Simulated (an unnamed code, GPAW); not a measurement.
# BN in line between two Cu chains: relaxation, then transmission at several levels, part 2 of 4

Wanted: T(E) of BN in line between two Cu chains at a relaxed geometry in two programs, beside the unrelaxed structure.

GPAW 26.7.0 and the unnamed code; unnamed-code plane waves; relaxation of the junction with the lead ends held (the session's first sound run).

So far. Step 2 (Relaxing the atoms): The relaxation lowered the energy of the cell by 0.531 eV.

### Step 3. Plane-wave reference (PBE)

A plane-wave run comes first: its basis does not favour the atoms, so it serves as the reference for the orbital bases.

This step: unnamed-code plane waves; Landauer transmission by layers, zero bias (unnamed code).

input.yaml reads:

```yaml
crystal:
  lattice:
    - [9.0, 0.0, 0.0]
    - [0.0, 9.0, 0.0]
    - [0.0, 0.0, 30.1998]
  atoms:
    - { symbol: Cu, position: [0.5, 0.5, 0.0380797224] }
    - { symbol: Cu, position: [0.5, 0.5, 0.1142391671] }
    - { symbol: Cu, position: [0.5, 0.5, 0.1903986119] }
    - { symbol: Cu, position: [0.5, 0.5, 0.2665580567] }
    - { symbol: Cu, position: [0.5646643238, 0.4761022911, 0.3432869284] }
    - { symbol: Cu, position: [0.4675291989, 0.5025528394, 0.4198682049] }
    - { symbol: B, position: [0.4985947294, 0.4929864693, 0.4832846276] }
    - { symbol: "N", position: [0.5093611078, 0.4958766626, 0.5259092618] }
    - { symbol: Cu, position: [0.5068259194, 0.5059225344, 0.5849468534] }
    - { symbol: Cu, position: [0.49292351, 0.4094076474, 0.6585970009] }
    - { symbol: Cu, position: [0.5, 0.5, 0.7334419433] }
    - { symbol: Cu, position: [0.5, 0.5, 0.8096013881] }
    - { symbol: Cu, position: [0.5, 0.5, 0.8857608329] }
    - { symbol: Cu, position: [0.5, 0.5, 0.9619202776] }
kpoints:
  mp_grid: { grid: [1, 1, 3] }
hamiltonian:
  xc: pbe
scf:
  occupations: { method: fermi_dirac, width: 0.1 }
output:
  transmission:
    leads: [[0, 1]]
    e_range: [-2, 2]
    de: 0.025
    kmesh: [1, 1]
    reduced_basis: true
  write_potential: true
  write_density: true
  volumetric_format: npy
```

Launch:

```
$ dft run input.yaml --threads 4 --pin off --max-ram 8192MiB --backend cpu --events-out ev --progress --plain --runs-dir out
```

Numbers of over 12 decimals in the logs are rounded to 6 here.

Log:

```text
[...]
Crystal: 14 atoms, lattice volume = 2446.184 Å³
Basis set: ecut = 420 eV, 47809 PW (Γ)
Bands: 142, of which v1, the nominal top of the filled ones, is band 118 counted from 1 (117 counted from 0)
Symmetry: 1 space group operations
[...]
k-points: 2 of 3 (time reversal used)
[...]
SCF iter   1: F=—  HF=-80017.655323 eV  |F-HF|=—  |Δ(HF+E_count)|=         —  Δρ=8.33e-3  dr2=6.39e0  ethr=1.77e-3  ⟨swp⟩=8.5  Hψ=1226  notcnv=0  defer=5
[...]
SCF iter  19: F=-80017.346259 eV  HF=-80017.346259 eV  |F-HF|=1.56e-8  |Δ(HF+E_count)|=   1.26e-8  Δρ=1.29e-6  dr2=4.18e-8  ethr=4.24e-11  ⟨swp⟩=16.5  Hψ=1248  notcnv=0
SCF 1 converged in 19 iterations: F = -80017.346259 eV  dr2 = 4.18e-8
[...]
transmission: 38 of 228 steps passed
transmission: 76 of 228 steps passed
[...]
transmission: 228 of 228 steps passed
WARN: The output density's exchange-correlation potential varies sharply where the density is thin. Do not read a vacuum level from v_tot or v_xc, or from such a field of the output density. On a cell that repeats whose density bears no net charge and no dipole along the vacuum's axis use v_es (v_loc + v_h of the components); under efield.dipole_correction with no amplitude use v_es + v_field, which holds any externa [...]
SCF converged after 19 iterations
Free energy (F): -80017.346259 eV
[...]
Internal energy: -80016.773545 eV  (E = F + TS)
E sigma→0 (E₀):  -80017.059902 eV
Entropy (-TS):   -0.572714 eV (-40.908 meV/atom)
Fermi energy:    -3.989162 eV
[...]
--- Band table (eV) ---
  k-point 0: bands = [... 114 lower, -4.2630, -4.2485, -4.2038, -4.1761, -4.0588, -3.4285, -2.7646, -1.8118, ... 20 higher]
  k-point 1: bands = [... 114 lower, -4.2499, -4.2267, -4.2092, -4.1873, -3.9882, -3.5064, -2.6841, -1.9097, ... 20 higher]
--- Transmission ---
  basis      : 717 plane waves across, 38 finite elements along
  points     : 1, standing for a mesh of 1 x 1
  filling    : by the input's occupations and mesh, since the crystals that have channels conduct as metals do. If one of these is a semiconductor, that mesh has misplaced its level
  energies   : 161 from -2.000000 to 2.000000 eV about the Fermi level, 0.025000 eV apart; the leads are filled to 0.000000 eV, and channels, transmission and decay are at 0.000000 eV
  crystal 0  : Cu1, at the sites [0, 1], period 2.3000 Å, over 18.40 Å; its Hamiltonian steps by up to 21.5 meV
    offset         : up to 0.0000 Å between an atom of the period and one for which it stands
    filled         : 135.9 meV over the level at which it is neutral
    channels       : 1.000000e0 a spin
    conductance    : 9.5853e13 S/m² at 300 K; may be off by some 0.0 % by where its bands' edges are placed, 33.3 % from the distance to neutral
  junction   : crystal 0 to crystal 0, 0.70 to 28.60 Å
    transmission   : 1.387694e-1 a spin
    error estimate : 5.398969e-6 a spin from the reduction of the transverse basis, at the most 1.798174e-3 at -0.600000 eV
    conductance    : 1.3411e13 S/m² at 300 K (1.3406e13 on every other energy)
    error estimate : 0.0 % from the energy spacing and 0.0 % from band edges of the leads and from resonances (wavevectors taken as independent; lower de), 0.0 % from the reduction of the transverse basis, 9.9 % from the steps of its leads' Hamiltonians or their offsets (lay more layers), 107.1 % from the distance to neutral
    resistance     : 6.4127e-2 Ω µm² beyond half of each lead's own
```

Elapsed: 2.2 min, on 4 threads of AMD EPYC 7R43, shared host; peak memory 3.2 GiB.

Numbers from this step:

| Item | Value |
| --- | --- |
| lead level | 0 eV from the Fermi level |
| transmission at the Fermi level (one spin) | 0.1388 |
| open channels of the lead at the Fermi level (one spin) | 1 |
| step of the potential along the lead | 21.5 meV |
| offset of the lead | 0 Å |
| filling of the lead less its bulk value, in size | 135.9 meV |
| conductance | 0.1402 G₀ |

One spin. Table of transmission, zone mean by energy, zero at the Fermi level:

| energy (eV) | transmission, zone mean |
| --- | --- |
| -2.000 | 0.0183 |
| -1.800 | 0.0879 |
| -1.600 | 0.211 |
| -1.425 | 1.14 |
| -1.400 | 0.865 |
| -1.200 | 0.881 |
| -1.000 | 0.692 |
| -0.800 | 1.11 |
| -0.725 | 1.19 |
| -0.600 | 1.21 |
| -0.400 | 0.569 |
| -0.225 | 1.26 |
| -0.200 | 1.10 |
| 0.000 | 0.139 |
| 0.200 | 0.0943 |
| 0.400 | 0.0692 |
| 0.600 | 0.0544 |
| 0.800 | 0.0458 |
| 1.000 | 0.0413 |
| 1.200 | 0.0397 |
| 1.400 | 0.0404 |
| 1.600 | 0.0436 |
| 1.800 | 0.0494 |
| 2.000 | 0.0590 |

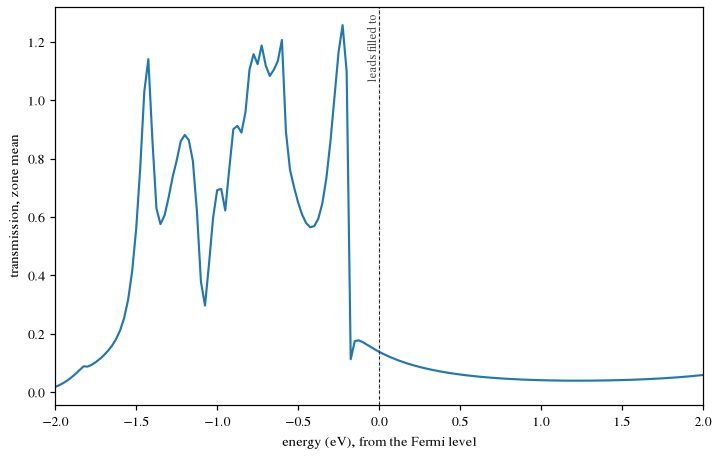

Transmission, zone mean, plotted against energy.

One spin. The open channels, zone mean by energy, zero at the Fermi level:

| energy (eV) | open channels, zone mean |
| --- | --- |
| -2.000 | 1 |
| -1.800 | 3 |
| -1.600 | 3 |
| -1.400 | 3 |
| -1.200 | 3 |
| -1.000 | 4 |
| -0.800 | 6 |
| -0.600 | 6 |
| -0.400 | 4 |
| -0.200 | 3 |
| 0.000 | 1 |
| 0.200 | 1 |
| 0.400 | 1 |
| 0.600 | 1 |
| 0.800 | 1 |
| 1.000 | 1 |
| 1.200 | 1 |
| 1.400 | 1 |
| 1.600 | 1 |
| 1.800 | 1 |
| 2.000 | 1 |

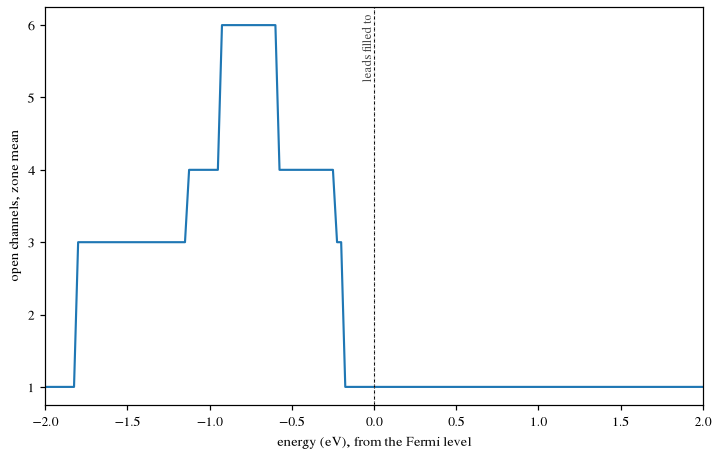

Open channels, zone mean against energy.

Crystal 0, spin -, k parallel (0, 0); distinct values, listed up to 1.5 1/Å. Im kz of the slowest decaying states against energy, zero at the Fermi level:

| energy (eV) | decay 1 (Å⁻¹) | decay 2 (Å⁻¹) | decay 3 (Å⁻¹) | decay 4 (Å⁻¹) |
| --- | --- | --- | --- | --- |
| -2.0000 | 0.339 | 0.339 | 0.674 | 1.11 |
| -1.7500 | 0.576 | 1.02 | 1.02 | 1.30 |
| -1.5000 | 0.449 | 0.889 | 0.890 | 1.28 |
| -1.2500 | 0.255 | 0.703 | 0.704 | 1.25 |
| -1.0000 | 0.322 | 0.323 | 1.23 | 1.23 |
| -0.7500 | 1.21 | 1.21 | 1.22 | 1.34 |
| -0.5000 | 0.384 | 0.384 | 1.19 | 1.19 |
| -0.2500 | 0.733 | 0.733 | 1.16 | 1.17 |
| 0.0000 | 0.218 | 0.218 | 0.326 | 0.917 |
| 0.2500 | 0.315 | 0.316 | 0.464 | 1.05 |
| 0.5000 | 0.371 | 0.371 | 0.563 | 1.07 |
| 0.7500 | 0.403 | 0.403 | 0.642 | 1.03 |
| 1.0000 | 0.419 | 0.419 | 0.707 | 1.00 |
| 1.2500 | 0.423 | 0.423 | 0.763 | 0.966 |
| 1.5000 | 0.415 | 0.415 | 0.811 | 0.930 |
| 1.7500 | 0.397 | 0.397 | 0.854 | 0.892 |
| 2.0000 | 0.368 | 0.368 | 0.853 | 0.892 |

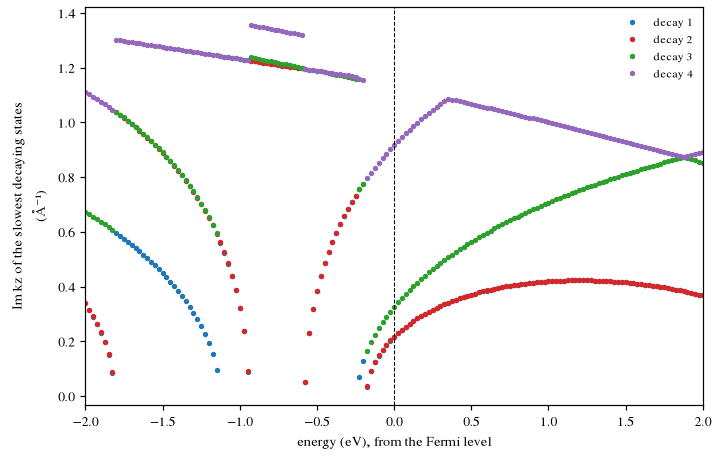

Im kz of the slowest decaying states against energy.

Crystal 0, spin -, k parallel (0, 0). The Re kz of states that move upwards by energy, zero at the Fermi level:

| energy (eV) | channel 1 (Å⁻¹) | channel 2 (Å⁻¹) | channel 3 (Å⁻¹) | channel 4 (Å⁻¹) | channel 5 (Å⁻¹) | channel 6 (Å⁻¹) |
| --- | --- | --- | --- | --- | --- | --- |
| -2.000 | 0.571 | - | - | - | - | - |
| -1.500 | -0.913 | -0.913 | 0.684 | - | - | - |
| -1.000 | -0.605 | -0.605 | 0.275 | 0.813 | - | - |
| -0.500 | -0.331 | -0.331 | 0.589 | 1.02 | - | - |
| 0.000 | 0.745 | - | - | - | - | - |
| 0.500 | 0.845 | - | - | - | - | - |
| 1.000 | 0.923 | - | - | - | - | - |
| 1.500 | 0.992 | - | - | - | - | - |
| 2.000 | 1.06 | - | - | - | - | - |

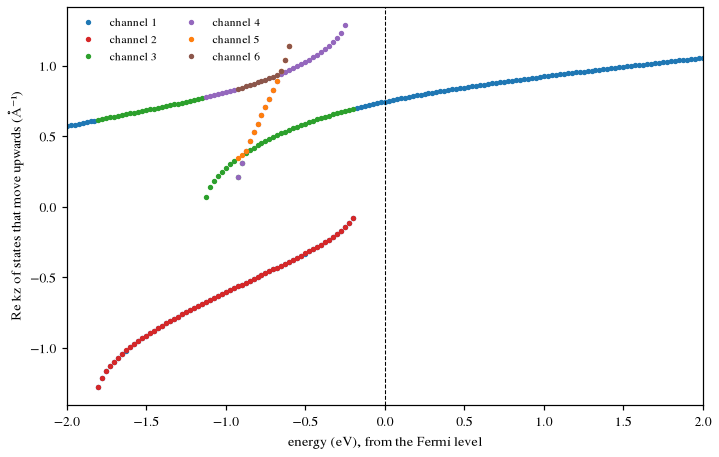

Re kz of states that move upwards against energy.

The electrostatic potential energy of an electron (with the applied field's), less the Fermi level, planar mean oscillates, so the rows of the table below give means over windows of 2.24 Å about each position, cut where the curve ends. Its maxima inside the range that stand out by 2 % of the span (Å: eV): 2.2: 4.94, 4.6: 4.95, 6.9: 4.95, 9.2: 4.98, 11.6: 4.96, 13.8: 5.40, 15.2: 5.56, 16.6: 5.61, 18.7: 5.06, 21.0: 4.95, 23.3: 4.96, 25.6: 4.94, 28.0: 4.95. Its minima: 1.1: 3.66, 3.5: 3.66, 5.7: 3.67, 8.1: 3.68, 10.3: 3.71, 12.6: 3.90, 14.5: 4.73, 15.9: 5.04, 17.8: 4.00, 19.9: 3.78, 22.1: 3.67, 24.5: 3.68, 26.7: 3.66, 29.1: 3.66.

Electrostatic potential energy of an electron (with the applied field's), less the Fermi level, planar mean against z; means over each step:

| z (Å) | electrostatic potential energy of an electron (with the applied field's), less the Fermi level, planar mean (eV) |
| --- | --- |
| 1.12 | 4.31 |
| 3.36 | 4.31 |
| 5.60 | 4.32 |
| 7.84 | 4.32 |
| 10.08 | 4.36 |
| 12.32 | 4.50 |
| 14.56 | 5.19 |
| 16.80 | 4.90 |
| 19.04 | 4.45 |
| 21.28 | 4.35 |
| 23.52 | 4.36 |
| 25.76 | 4.35 |
| 28.00 | 4.35 |

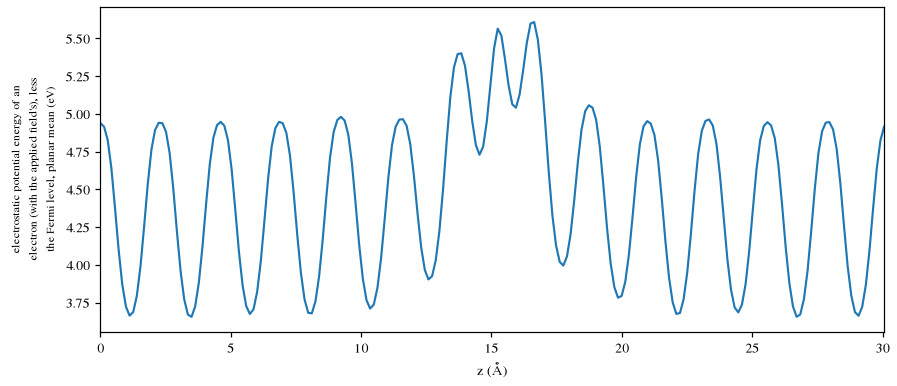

Electrostatic potential energy of an electron (with the applied field's), less the Fermi level, planar mean, plotted against z.

The valence density, planar mean oscillates, so the rows of the table below give means over windows of 2.31 Å about each position, cut where the curve ends. Its maxima inside the range that stand out by 2 % of the span (Å: e/Å³): 1.1: 0.328, 3.5: 0.325, 5.7: 0.330, 8.1: 0.321, 10.3: 0.330, 12.7: 0.326, 15.8: 0.0605, 17.6: 0.324, 19.9: 0.328, 22.1: 0.321, 24.5: 0.330, 26.7: 0.325, 29.1: 0.328. Its minima: 2.2: 0.0132, 4.6: 0.0130, 6.9: 0.0130, 9.2: 0.0126, 11.6: 0.0113, 13.7: 0.0195, 16.8: 0.0207, 18.7: 0.0132, 21.0: 0.0131, 23.3: 0.0132, 25.6: 0.0129, 28.0: 0.0133.

Valence density, planar mean against z; means over each step:

| z (Å) | valence density, planar mean (e/Å³) |
| --- | --- |
| 1.16 | 0.102 |
| 3.46 | 0.102 |
| 5.77 | 0.102 |
| 8.08 | 0.101 |
| 10.39 | 0.101 |
| 12.70 | 0.102 |
| 15.01 | 0.0358 |
| 17.32 | 0.106 |
| 19.63 | 0.102 |
| 21.94 | 0.102 |
| 24.25 | 0.102 |
| 26.56 | 0.102 |
| 28.87 | 0.102 |

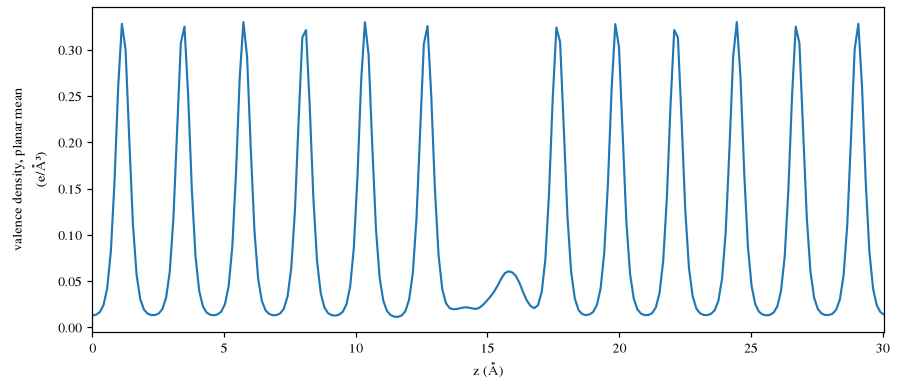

Valence density, planar mean, plotted against z.

The largest of the program's own error estimates on the conductance is 107 %. T at the Fermi level is 0.139 of 1 open channels a spin.

(Part 2 of 4 ends here.)

[Logs are printed without paths, hosts, clocks, repeated set-up lines and the standing remarks that a program may print on its own settings, such as how far it seeks lower states.]

[Hosts, paths, dates, database ids (printed as entryN), source tags and the programs' standing remarks are cut or masked in the printed files.]
